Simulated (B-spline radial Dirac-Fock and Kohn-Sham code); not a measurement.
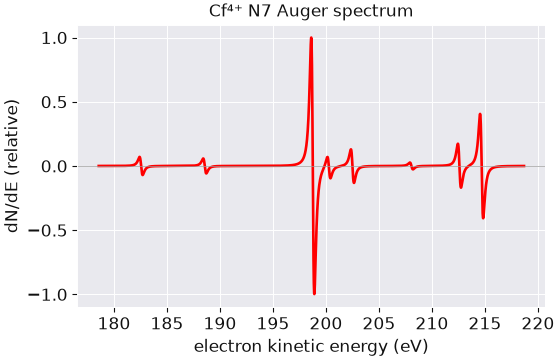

Figure. The Auger multiplet of an N7 hole with both final holes in O45, broadened by 0.50 eV full width and differentiated. Kinetic energies count from the vacuum level; very weak lines are left out. Lines are named by their largest jj component, which in light atoms can differ from the customary names. The figure is for californium in charge state +4 (Cf⁴⁺), configuration [Rn] 5f8, inside a Watson sphere of charge −4 and radius 2.7 Å that stands in for a crystal. Computed with a B-spline radial code: Dirac–Fock ΔSCF energies in intermediate coupling of the two holes, Coulomb rates, valence shells as spectators.

What can be read from it?

The strongest line is N7-O4O5 J=4 at 198.8 eV (51 % of the multiplet), followed by N7-O5O5 J=4 at 214.7 eV (21 %), N7-O5O5 J=2 at 212.6 eV (8.8 %), N7-O4O5 J=3 at 202.5 eV (6.7 %). The lines shown span 182.6 eV to 214.7 eV.
